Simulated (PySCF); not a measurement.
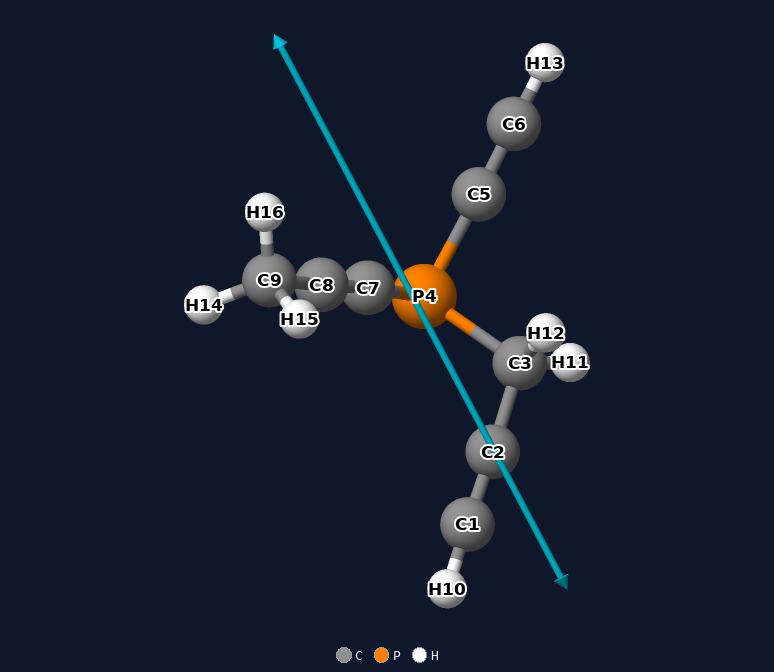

The double arrow shows the direction of the transition dipole to excited singlet state 1 (its length means nothing). The computed structure is the end point of a GFN2-xTB optimisation. No frequency run is at hand to confirm it as a minimum. Method: TDDFT CAM-B3LYP/def2-SVPD, vertical, gas phase, core orbitals frozen in the response (PySCF 2.14.0).

> Give its energy, strength and character.

5.25 eV (236 nm), oscillator strength 0.040, mainly HOMO → LUMO (weight 0.80); transition dipole 1.42 D.

The geometry is semi-empirical. Around P such bond lengths and angles can be off by a tenth of an ångström or more and by several degrees, and values that hang on the shape move with them.

Timing: the TDDFT CAM-B3LYP/def2-SVPD run behind this (16 atoms in its input) took 99 s (wall time) on one thread of Arm Neoverse V1, with a peak memory of 1.1 GiB. The host was shared with other jobs.
